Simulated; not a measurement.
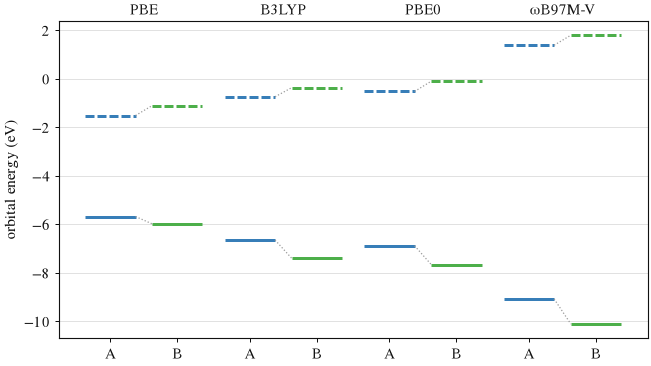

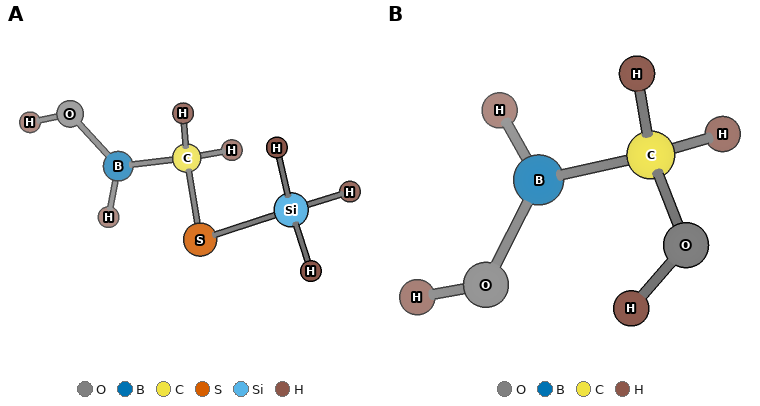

One change: A, CH₇BOSSi (SMILES OBCS[SiH3]), becomes B, CH₅BO₂ (SMILES OBCO). SiH₃S (bound through S) on C is replaced by OH. HOMO (solid) and LUMO (dashed) computed in def2-TZVPP at PBE0-D4/def2-TZVP geometries, both minima by their frequencies, gas phase. Empty levels above zero depend strongly on the basis.

### What does the change do to HOMO and LUMO?

PBE: the HOMO falls by 0.31 eV, the LUMO rises by 0.41 eV, and the separation goes from 4.16 to 4.88 eV. B3LYP: the HOMO falls by 0.76 eV, the LUMO rises by 0.38 eV, and the separation goes from 5.90 to 7.04 eV. PBE0: the HOMO falls by 0.78 eV, the LUMO rises by 0.43 eV, and the separation goes from 6.36 to 7.56 eV. ωB97M-V: the HOMO falls by 1.04 eV, the LUMO rises by 0.41 eV, and the separation goes from 10.46 to 11.91 eV.

### Do the functionals agree on the effect?

They agree on the direction for both levels; the HOMO shift lies between −1.04 and −0.31 eV and the LUMO shift between 0.38 and 0.43 eV, while the separations themselves differ by up to 7.0 eV between functionals.

Caveats: one conformer of each flexible molecule.
